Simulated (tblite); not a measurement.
## Geometry relaxation, with input and output: C$_{6}$H$_{4}$F$_{2}$

The run: geometry relaxation of C$_{6}$H$_{4}$F$_{2}$. Method and program: GFN2-xTB geometry optimisation, gas phase (tblite 0.8.0).

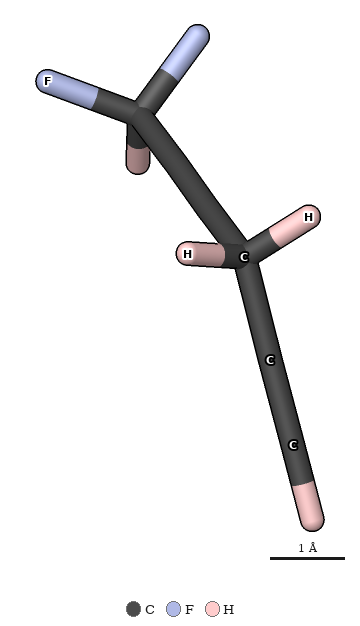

**Figure 1.** The input geometry (stick view, seen at an oblique angle). Bond lengths as drawn: C–C 1.20 to 1.49 Å, C–F 1.35 to 1.36 Å and C–H 1.06 to 1.10 Å.

The input:
```
{"job": {"kind": "relax", "xc": "GFN2-xTB", "basis": "xTB"}, "charge": 0, "multiplicity": 1}
C      3.098000     0.898400    -0.072100
C      2.249900     0.170700     0.373200
C      1.246500    -0.740400     0.945000
C     -0.130900    -0.374400     0.527200
C     -1.252000    -0.097300     0.213800
C     -2.614000     0.256000    -0.199300
F     -3.173300    -0.796000    -0.839100
F     -3.351900     0.493600     0.915300
H      3.833700     1.551100    -0.473700
H      1.300500    -0.726300     2.040100
H      1.450300    -1.766100     0.625000
H     -2.655700     1.130000    -0.845900
```

The first line tells a small driver script what to run in tblite; the rest is the geometry in Å.

Machine: 1 CPU thread, shared host.

Launched with:
```bash
OMP_NUM_THREADS=1 python <driver script> task.json out
```

What the program printed:
```
step      E/eV     max force
  0    -658.67067    1.374
  1    -658.68469    2.611
  2    -658.71756    0.466
  3    -658.72559    0.249
  4    -658.72976    0.802
  5    -658.73144    0.672
  6    -658.73431    0.098
  7    -658.73505    0.071
  8    -658.73629    0.131
  9    -658.73654    0.069
 10    -658.73678    0.032
 11    -658.73695    0.064
 12    -658.73716    0.063
 13    -658.73731    0.032
 14    -658.73745    0.032
 15    -658.73759    0.045
 16    -658.73775    0.054
 17    -658.73793    0.039
 18    -658.73810    0.041
 19    -658.73828    0.050
 20    -658.73847    0.053
 21    -658.73867    0.036
 22    -658.73882    0.029
 23    -658.73890    0.026
 24    -658.73895    0.023
 25    -658.73901    0.024
 26    -658.73912    0.035
 27    -658.73927    0.042
 28    -658.73941    0.034
 29    -658.73949    0.025
 30    -658.73955    0.022
 31    -658.73963    0.026
 32    -658.73975    0.036
 33    -658.73987    0.036
 34    -658.73999    0.028
 35    -658.74010    0.032
 36    -658.74024    0.035
 37    -658.74042    0.039
 38    -658.74057    0.032
 39    -658.74066    0.025
 40    -658.74072    0.020
 41    -658.74078    0.022
 42    -658.74083    0.019
 43    -658.74086    0.012
 44    -658.74087    0.009
```

Trajectory as extended XYZ (Å, eV, eV/Å), 18 of the 45 frames kept, from step=0 to step=44:
```
12
Properties=species:S:1:pos:R:3:forces:R:3 step=0 energy=-658.67067
C     3.0980    0.8984   -0.0721   -0.2950  -0.1860   0.1100
C     2.2499    0.1707    0.3732    0.0750   0.0650   0.0020
C     1.2465   -0.7404    0.9450   -0.5840   0.5080  -0.3970
C    -0.1309   -0.3744    0.5272    1.2640  -0.3490   0.4120
C    -1.2520   -0.0973    0.2138   -0.1840   0.3640  -0.3680
C    -2.6140    0.2560   -0.1993    0.7120  -0.6330   0.7030
F    -3.1733   -0.7960   -0.8391   -0.2840  -0.0100  -0.1160
F    -3.3519    0.4936    0.9153   -0.2960   0.0770  -0.0940
H     3.8337    1.5511   -0.4737   -0.3500  -0.3210   0.1900
H     1.3005   -0.7263    2.0401   -0.0170   0.1600  -0.0810
H     1.4503   -1.7661    0.6250   -0.0080   0.0240  -0.1400
H    -2.6557    1.1300   -0.8459   -0.0340   0.3020  -0.2210
12
Properties=species:S:1:pos:R:3:forces:R:3 step=3 energy=-658.72559
C     3.0889    0.8938   -0.0694   -0.0530   0.0120  -0.0100
C     2.2463    0.1692    0.3758   -0.1830  -0.0930   0.0720
C     1.2374   -0.7291    0.9357    0.0920  -0.0480   0.0260
C    -0.1145   -0.3790    0.5334    0.2360  -0.0400   0.0670
C    -1.2317   -0.0902    0.2074   -0.0620   0.1470  -0.1480
C    -2.5945    0.2424   -0.1832    0.0480   0.0240  -0.0250
F    -3.1825   -0.7950   -0.8409    0.0060   0.0770   0.0840
F    -3.3623    0.4951    0.9114   -0.0160  -0.0380  -0.0840
H     3.8208    1.5389   -0.4665   -0.1140  -0.1190   0.0700
H     1.2994   -0.7186    2.0333   -0.0200   0.1360  -0.0990
H     1.4489   -1.7603    0.6195   -0.0260   0.1140  -0.0970
H    -2.6549    1.1320   -0.8469    0.0910  -0.1720   0.1460
12
Properties=species:S:1:pos:R:3:forces:R:3 step=5 energy=-658.73144
C     3.0765    0.8880   -0.0661    0.4470   0.4260  -0.2650
C     2.2389    0.1677    0.3780   -0.4510  -0.3680   0.2220
C     1.2417   -0.7305    0.9358   -0.0890   0.0460  -0.0270
C    -0.1064   -0.3798    0.5360   -0.0460   0.0280  -0.0290
C    -1.2186   -0.0812    0.1990   -0.0830   0.0440  -0.0380
C    -2.5869    0.2410   -0.1811    0.0000  -0.0820   0.0690
F    -3.1847   -0.7900   -0.8359    0.0640  -0.0500   0.0200
F    -3.3664    0.4929    0.9052    0.0730  -0.0260   0.0310
H     3.8108    1.5286   -0.4605   -0.0620  -0.0540   0.0310
H     1.2978   -0.7072    2.0252    0.0220   0.0540   0.1570
H     1.4469   -1.7513    0.6113    0.0470  -0.1390  -0.0980
H    -2.6483    1.1212   -0.8375    0.0780   0.1200  -0.0720
12
Properties=species:S:1:pos:R:3:forces:R:3 step=8 energy=-658.73629
C     3.0748    0.8905   -0.0679   -0.1090  -0.0630   0.0370
C     2.2335    0.1661    0.3789    0.0470   0.0580  -0.0410
C     1.2369   -0.7329    0.9373    0.0000  -0.0200   0.0150
C    -0.1094   -0.3782    0.5344   -0.0060  -0.0160   0.0090
C    -1.2203   -0.0774    0.1959    0.0240   0.0010   0.0060
C    -2.5871    0.2403   -0.1805    0.0050   0.0290  -0.0240
F    -3.1803   -0.7935   -0.8335    0.0280  -0.0320   0.0000
F    -3.3620    0.4904    0.9075    0.0270  -0.0070   0.0330
H     3.8097    1.5274   -0.4600   -0.0010   0.0070  -0.0060
H     1.2982   -0.7019    2.0317   -0.0130  -0.0040  -0.0240
H     1.4485   -1.7562    0.6044   -0.0180   0.0260   0.0090
H    -2.6413    1.1247   -0.8386    0.0150   0.0220  -0.0140
12
Properties=species:S:1:pos:R:3:forces:R:3 step=10 energy=-658.73678
C     3.0704    0.8903   -0.0680    0.0030   0.0250  -0.0170
C     2.2307    0.1659    0.3788   -0.0240  -0.0130   0.0030
C     1.2358   -0.7343    0.9382    0.0040   0.0120  -0.0060
C    -0.1095   -0.3788    0.5348   -0.0020  -0.0210   0.0140
C    -1.2188   -0.0752    0.1942    0.0040   0.0000   0.0060
C    -2.5860    0.2411   -0.1812    0.0150   0.0070  -0.0040
F    -3.1774   -0.7956   -0.8322    0.0290   0.0020   0.0000
F    -3.3593    0.4891    0.9092    0.0320   0.0010   0.0040
H     3.8076    1.5260   -0.4593   -0.0200  -0.0020  -0.0010
H     1.2976   -0.6995    2.0319   -0.0110  -0.0270  -0.0120
H     1.4479   -1.7557    0.6019   -0.0150   0.0070   0.0260
H    -2.6379    1.1260   -0.8388   -0.0150   0.0100  -0.0120
12
Properties=species:S:1:pos:R:3:forces:R:3 step=13 energy=-658.73731
C     3.0649    0.8920   -0.0695    0.0120   0.0220  -0.0150
C     2.2271    0.1660    0.3778   -0.0160  -0.0100   0.0080
C     1.2347   -0.7345    0.9386   -0.0060  -0.0080   0.0050
C    -0.1105   -0.3822    0.5369    0.0000   0.0000   0.0030
C    -1.2170   -0.0733    0.1936    0.0090   0.0190  -0.0160
C    -2.5830    0.2432   -0.1827    0.0140  -0.0060   0.0090
F    -3.1706   -0.7974   -0.8314    0.0050   0.0240  -0.0050
F    -3.3521    0.4882    0.9116    0.0040   0.0110  -0.0190
H     3.8039    1.5256   -0.4595   -0.0120   0.0130  -0.0110
H     1.2955   -0.7017    2.0313    0.0030  -0.0130   0.0250
H     1.4454   -1.7553    0.6038    0.0070  -0.0310   0.0060
H    -2.6372    1.1287   -0.8409   -0.0200  -0.0210   0.0110
12
Properties=species:S:1:pos:R:3:forces:R:3 step=16 energy=-658.73775
C     3.0595    0.8945   -0.0718   -0.0400  -0.0320   0.0180
C     2.2238    0.1662    0.3773    0.0330   0.0130  -0.0030
C     1.2339   -0.7368    0.9402    0.0200  -0.0280   0.0200
C    -0.1108   -0.3852    0.5394    0.0110   0.0050  -0.0010
C    -1.2132   -0.0688    0.1909    0.0220   0.0120  -0.0080
C    -2.5787    0.2448   -0.1832   -0.0180   0.0120  -0.0120
F    -3.1645   -0.7959   -0.8318   -0.0160  -0.0170  -0.0100
F    -3.3460    0.4894    0.9114   -0.0210   0.0050   0.0150
H     3.7987    1.5278   -0.4618   -0.0160   0.0170  -0.0140
H     1.2944   -0.7060    2.0336    0.0120   0.0010   0.0050
H     1.4442   -1.7589    0.6068    0.0120  -0.0050   0.0000
H    -2.6400    1.1283   -0.8414    0.0020   0.0180  -0.0110
12
Properties=species:S:1:pos:R:3:forces:R:3 step=18 energy=-658.73810
C     3.0535    0.8960   -0.0735   -0.0050  -0.0080   0.0040
C     2.2212    0.1653    0.3780    0.0180  -0.0250   0.0200
C     1.2346   -0.7410    0.9432    0.0150   0.0020   0.0010
C    -0.1097   -0.3872    0.5415    0.0040   0.0010  -0.0020
C    -1.2082   -0.0631    0.1870   -0.0020  -0.0060   0.0060
C    -2.5761    0.2467   -0.1841   -0.0120   0.0120  -0.0140
F    -3.1605   -0.7953   -0.8327   -0.0080  -0.0120   0.0090
F    -3.3426    0.4908    0.9118   -0.0060  -0.0100   0.0040
H     3.7919    1.5306   -0.4648   -0.0390   0.0020  -0.0050
H     1.2946   -0.7091    2.0369    0.0160  -0.0030  -0.0100
H     1.4445   -1.7633    0.6088    0.0130   0.0130   0.0070
H    -2.6421    1.1290   -0.8424    0.0080   0.0350  -0.0200
12
Properties=species:S:1:pos:R:3:forces:R:3 step=21 energy=-658.73867
C     3.0437    0.8971   -0.0756    0.0210   0.0120  -0.0070
C     2.2208    0.1604    0.3819   -0.0020  -0.0300   0.0190
C     1.2364   -0.7470    0.9477   -0.0290   0.0160  -0.0110
C    -0.1080   -0.3900    0.5440   -0.0100   0.0040  -0.0080
C    -1.2017   -0.0557    0.1822   -0.0240  -0.0160   0.0110
C    -2.5731    0.2513   -0.1874    0.0250  -0.0030   0.0050
F    -3.1553   -0.7953   -0.8326    0.0100   0.0270   0.0170
F    -3.3376    0.4914    0.9120    0.0170  -0.0070  -0.0310
H     3.7757    1.5362   -0.4706   -0.0250   0.0080  -0.0070
H     1.2976   -0.7149    2.0410    0.0050  -0.0030   0.0000
H     1.4472   -1.7687    0.6133    0.0040   0.0040   0.0020
H    -2.6445    1.1345   -0.8464    0.0100  -0.0120   0.0110
12
Properties=species:S:1:pos:R:3:forces:R:3 step=23 energy=-658.73890
C     3.0400    0.8972   -0.0762   -0.0050  -0.0060   0.0040
C     2.2217    0.1571    0.3843    0.0030   0.0050  -0.0050
C     1.2360   -0.7487    0.9491   -0.0080  -0.0050   0.0030
C    -0.1079   -0.3909    0.5446    0.0030   0.0030  -0.0030
C    -1.2003   -0.0540    0.1813   -0.0030  -0.0120   0.0090
C    -2.5708    0.2533   -0.1888    0.0090  -0.0050   0.0060
F    -3.1529   -0.7940   -0.8317    0.0040   0.0100  -0.0100
F    -3.3350    0.4913    0.9105    0.0020   0.0110  -0.0040
H     3.7674    1.5393   -0.4737   -0.0060   0.0140  -0.0110
H     1.2992   -0.7177    2.0422   -0.0100   0.0020   0.0050
H     1.4485   -1.7702    0.6156   -0.0090  -0.0030  -0.0050
H    -2.6448    1.1365   -0.8476    0.0190  -0.0150   0.0100
12
Properties=species:S:1:pos:R:3:forces:R:3 step=26 energy=-658.73912
C     3.0365    0.8973   -0.0767   -0.0030   0.0050  -0.0040
C     2.2214    0.1547    0.3858   -0.0040   0.0090  -0.0050
C     1.2351   -0.7509    0.9509    0.0350  -0.0040   0.0040
C    -0.1070   -0.3915    0.5449    0.0170  -0.0070   0.0100
C    -1.1989   -0.0544    0.1818    0.0080  -0.0090   0.0080
C    -2.5674    0.2541   -0.1888   -0.0210  -0.0010  -0.0030
F    -3.1499   -0.7915   -0.8329   -0.0100  -0.0170  -0.0170
F    -3.3322    0.4934    0.9090   -0.0140   0.0100   0.0200
H     3.7584    1.5439   -0.4780   -0.0110  -0.0010   0.0000
H     1.2984   -0.7196    2.0442   -0.0120  -0.0020  -0.0010
H     1.4477   -1.7722    0.6166   -0.0110  -0.0040   0.0010
H    -2.6411    1.1361   -0.8472    0.0240   0.0210  -0.0130
12
Properties=species:S:1:pos:R:3:forces:R:3 step=28 energy=-658.73941
C     3.0308    0.8979   -0.0778    0.0000   0.0230  -0.0160
C     2.2213    0.1514    0.3880   -0.0100   0.0040   0.0020
C     1.2364   -0.7549    0.9542    0.0270   0.0030  -0.0040
C    -0.1042   -0.3928    0.5459    0.0070  -0.0130   0.0160
C    -1.1964   -0.0562    0.1837    0.0010  -0.0060   0.0050
C    -2.5636    0.2552   -0.1891   -0.0130   0.0020  -0.0060
F    -3.1463   -0.7888   -0.8363   -0.0150  -0.0070   0.0030
F    -3.3291    0.4976    0.9080   -0.0140  -0.0050   0.0010
H     3.7428    1.5517   -0.4853   -0.0040  -0.0120   0.0070
H     1.2966   -0.7230    2.0475    0.0000  -0.0070  -0.0040
H     1.4459   -1.7761    0.6184    0.0020  -0.0080   0.0090
H    -2.6329    1.1374   -0.8476    0.0190   0.0250  -0.0130
12
Properties=species:S:1:pos:R:3:forces:R:3 step=31 energy=-658.73963
C     3.0265    0.8999   -0.0798   -0.0240   0.0020  -0.0030
C     2.2215    0.1503    0.3892    0.0020   0.0070  -0.0050
C     1.2389   -0.7572    0.9558   -0.0250  -0.0060   0.0020
C    -0.1025   -0.3947    0.5480   -0.0160  -0.0060   0.0030
C    -1.1954   -0.0588    0.1860   -0.0040  -0.0050   0.0010
C    -2.5622    0.2562   -0.1898    0.0160   0.0020   0.0020
F    -3.1464   -0.7870   -0.8378   -0.0040   0.0190   0.0070
F    -3.3292    0.4997    0.9065   -0.0020  -0.0010  -0.0210
H     3.7339    1.5560   -0.4895    0.0180   0.0050  -0.0020
H     1.2961   -0.7259    2.0491    0.0160  -0.0030   0.0010
H     1.4456   -1.7793    0.6207    0.0150  -0.0010   0.0040
H    -2.6257    1.1402   -0.8488    0.0090  -0.0140   0.0120
12
Properties=species:S:1:pos:R:3:forces:R:3 step=34 energy=-658.73999
C     3.0143    0.9058   -0.0852   -0.0190  -0.0140   0.0080
C     2.2192    0.1495    0.3903   -0.0010   0.0000  -0.0110
C     1.2403   -0.7622    0.9588   -0.0100  -0.0010   0.0080
C    -0.1016   -0.4004    0.5533   -0.0100  -0.0120  -0.0050
C    -1.1937   -0.0641    0.1900   -0.0060  -0.0060   0.0030
C    -2.5569    0.2580   -0.1908   -0.0050  -0.0020   0.0040
F    -3.1471   -0.7806   -0.8397    0.0100   0.0040  -0.0260
F    -3.3297    0.5036    0.9004    0.0030   0.0260   0.0090
H     3.7207    1.5631   -0.4964   -0.0020  -0.0040   0.0040
H     1.2978   -0.7315    2.0521    0.0240   0.0050   0.0040
H     1.4475   -1.7851    0.6256    0.0200   0.0180  -0.0060
H    -2.6097    1.1432   -0.8489   -0.0050  -0.0140   0.0060
12
Properties=species:S:1:pos:R:3:forces:R:3 step=36 energy=-658.74024
C     3.0043    0.9093   -0.0887    0.0160   0.0050  -0.0030
C     2.2164    0.1481    0.3907   -0.0230  -0.0100  -0.0010
C     1.2401   -0.7659    0.9618    0.0290   0.0100   0.0010
C    -0.1017   -0.4056    0.5567    0.0070  -0.0180   0.0080
C    -1.1929   -0.0679    0.1928   -0.0070  -0.0090   0.0090
C    -2.5531    0.2591   -0.1909   -0.0230  -0.0020  -0.0020
F    -3.1459   -0.7755   -0.8433    0.0040  -0.0100  -0.0260
F    -3.3290    0.5088    0.8967    0.0010   0.0210   0.0200
H     3.7101    1.5678   -0.5010   -0.0250  -0.0200   0.0140
H     1.3011   -0.7347    2.0549    0.0160   0.0060   0.0020
H     1.4505   -1.7878    0.6281    0.0140   0.0100  -0.0060
H    -2.5985    1.1439   -0.8483   -0.0100   0.0170  -0.0160
12
Properties=species:S:1:pos:R:3:forces:R:3 step=39 energy=-658.74066
C     2.9873    0.9147   -0.0943    0.0240  -0.0040   0.0040
C     2.2108    0.1456    0.3906   -0.0230   0.0090   0.0000
C     1.2423   -0.7718    0.9674    0.0070  -0.0050  -0.0030
C    -0.1022   -0.4171    0.5638    0.0010  -0.0070   0.0160
C    -1.1926   -0.0765    0.1995    0.0010  -0.0080   0.0090
C    -2.5487    0.2614   -0.1920    0.0070   0.0050  -0.0060
F    -3.1444   -0.7669   -0.8522   -0.0040   0.0040   0.0080
F    -3.3283    0.5199    0.8915    0.0040  -0.0080  -0.0090
H     3.6895    1.5748   -0.5082   -0.0090   0.0020  -0.0030
H     1.3099   -0.7404    2.0601   -0.0010   0.0110  -0.0010
H     1.4587   -1.7917    0.6328    0.0040  -0.0100  -0.0080
H    -2.5811    1.1473   -0.8494   -0.0100   0.0110  -0.0080
12
Properties=species:S:1:pos:R:3:forces:R:3 step=41 energy=-658.74078
C     2.9858    0.9147   -0.0946    0.0050  -0.0160   0.0110
C     2.2085    0.1464    0.3902   -0.0050   0.0120  -0.0050
C     1.2435   -0.7732    0.9682   -0.0190  -0.0100   0.0020
C    -0.1024   -0.4199    0.5663   -0.0110  -0.0020   0.0050
C    -1.1926   -0.0786    0.2014    0.0040   0.0000  -0.0010
C    -2.5479    0.2623   -0.1928    0.0140   0.0030   0.0000
F    -3.1445   -0.7653   -0.8535   -0.0010   0.0100   0.0090
F    -3.3280    0.5214    0.8902    0.0020  -0.0060  -0.0120
H     3.6856    1.5759   -0.5094    0.0070   0.0150  -0.0100
H     1.3119   -0.7406    2.0608    0.0010   0.0050  -0.0020
H     1.4609   -1.7929    0.6332    0.0030  -0.0030  -0.0030
H    -2.5796    1.1491   -0.8504    0.0000  -0.0090   0.0070
12
Properties=species:S:1:pos:R:3:forces:R:3 step=44 energy=-658.74087
C     2.9840    0.9145   -0.0947    0.0070  -0.0010   0.0010
C     2.2050    0.1475    0.3896   -0.0010  -0.0010  -0.0020
C     1.2433   -0.7753    0.9693    0.0000   0.0050  -0.0010
C    -0.1031   -0.4235    0.5695   -0.0050  -0.0050   0.0010
C    -1.1923   -0.0810    0.2032    0.0010   0.0060  -0.0070
C    -2.5457    0.2631   -0.1932   -0.0050  -0.0010   0.0020
F    -3.1444   -0.7626   -0.8547    0.0000  -0.0030  -0.0010
F    -3.3275    0.5234    0.8880   -0.0030   0.0010   0.0040
H     3.6805    1.5785   -0.5118   -0.0030   0.0010  -0.0010
H     1.3137   -0.7406    2.0617    0.0020  -0.0050  -0.0010
H     1.4630   -1.7944    0.6333    0.0000   0.0040   0.0050
H    -2.5753    1.1498   -0.8505    0.0080  -0.0010   0.0010
```

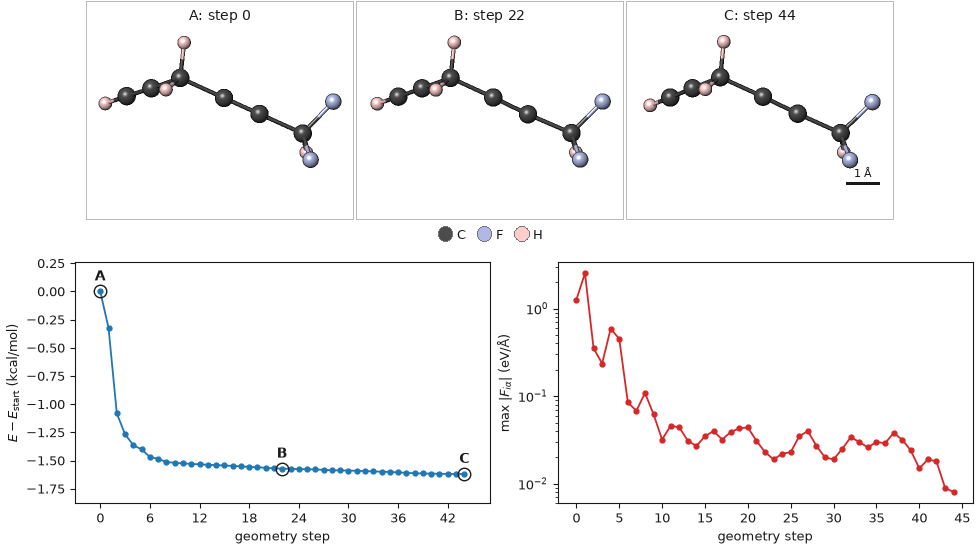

**Figure 2.** Frames of the relaxation (ball-and-stick view, seen at a tilt) above the curves, on which the letters mark them (steps are counted from 0).

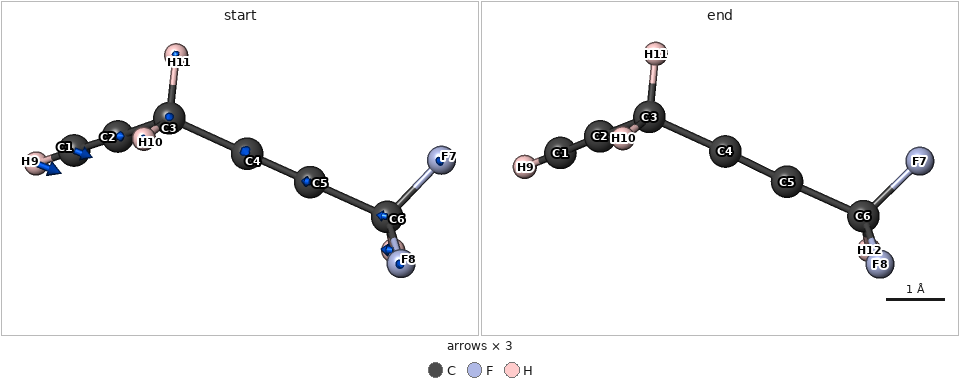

**Figure 3.** Before (left) and after (right) the relaxation, at one scale (ball-and-stick view, seen at a tilt). The blue arrows give the displacements, magnified 3 times. The energy falls by 1.62 kcal/mol in 44 geometry steps. The largest force component goes from 1.3 to 0.008 eV/Å. The largest move after the best rigid fit is that of H9, 0.16 Å. Largest moves by element: H 0.16 Å, C 0.12 Å, F 0.05 Å. Among the contacts that change: C3–C4 1.485 → 1.448 Å, C2–C3 1.471 → 1.453 Å, C1–H9 1.062 → 1.049 Å, C1–C2 1.203 → 1.196 Å. Among the angles that change: C5–C6–F8 108.4° → 111.4°, C4–C5–C6 178.7° → 176.4°, C5–C6–F7 109.3° → 111.4°. (Atoms are counted from 1 in the order of the input.)

Summary:

- outcome: converged
- total energy: −658.7409 eV
- peak memory: 0.18 GiB

Time and hardware: the GFN2-xTB geometry optimisation behind this (12 atoms in its input) took 0.32 s (wall time) on one thread of Arm Neoverse N1. The machine was shared with other jobs.
